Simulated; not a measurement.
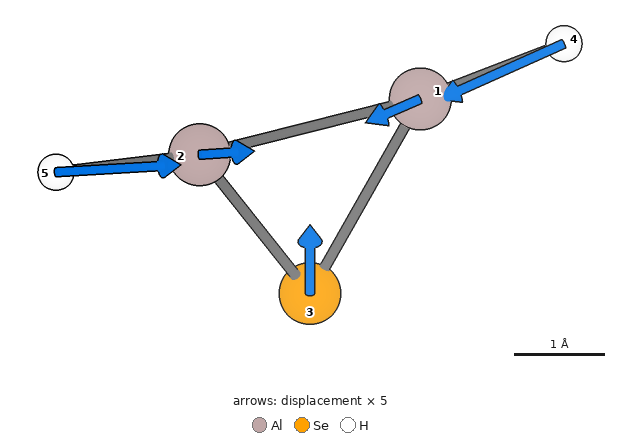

This is a relaxation of Al2H2Se. The starting structure is drawn; blue arrows show the displacements, magnified 5 times. The two geometries are superimposed by the best rigid fit.

A ball-and-stick model, seen at a tilt.

Computed with RKS PBE-D4/def2-SVP. (force threshold 0.03 eV/Å; at most 250 steps)

Q: Atoms of which element are displaced furthest, and by how much?

A: Hydrogen: up to 0.31 Å, against 0.19 Å for selenium.

Q: Describe the change and its energy.

A: The energy falls by 21.8 kcal/mol in 4 geometry steps. The largest force component goes from 2.3 to 0.023 eV/Å. The largest moves after the best rigid fit, 0.31 Å, are those of H4 and H5. Largest moves by element: H 0.31 Å, Se 0.19 Å, Al 0.14 Å. Among the contacts that change: Al1–Al2 2.691 → 2.417 Å, Al2–Se3 2.635 → 2.378 Å, Al1–Se3 2.635 → 2.378 Å, Al1–H4 1.771 → 1.596 Å.

Timing: the run behind this (5 atoms in its input) needed 6.5 s (wall time) on 2 threads of Arm Neoverse V2. Command: `dft run in.yaml --threads 2 --pin off --events-out ev --progress --plain --max-ram 4352MiB`. The host was shared with other jobs. The program was a development build.
